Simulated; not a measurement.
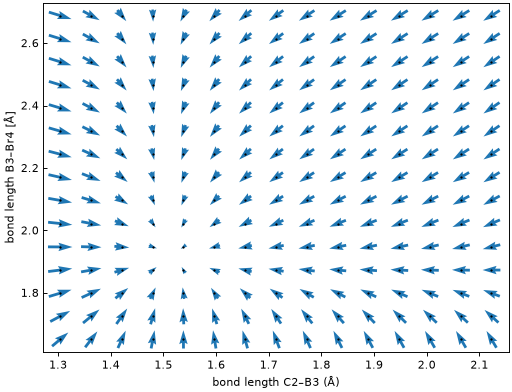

C₂H₂BBr, SMILES C#CBBr. 
- Coordinates scanned: (1) bond length C2–B3; (2) bond length B3–Br4.
- Nothing is relaxed (all other coordinates rigid).
- Grid: 15 × 15 points.
- Points are written as (first, second).
- The calculation used an electronic-structure code, RHF/def2-TZVP.

In the figure: dots at the grid points, arrows along the force (downhill), their lengths compressed.

### The arrows alone are given. Where is the energy lowest?

The arrows converge at about (1.516 Å, 1.920 Å) (read from the interpolated surface).

The energy map of the same scan:

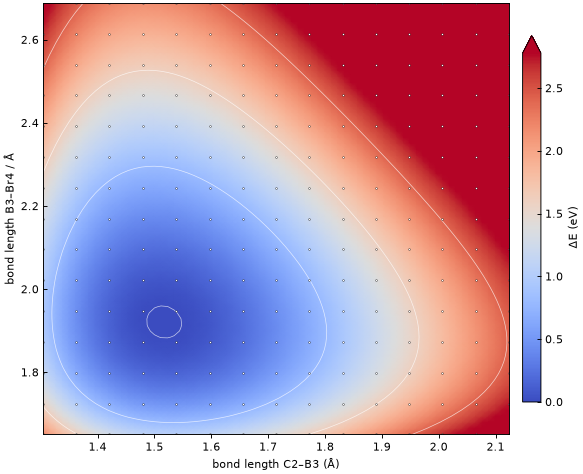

Energies are in eV, from the lowest grid point; between grid points the surface is interpolated.

Cost: the run behind this (6 atoms in its input) took 27 min of wall time on one thread of Arm Neoverse N1. The host was shared, and the program was a development build.
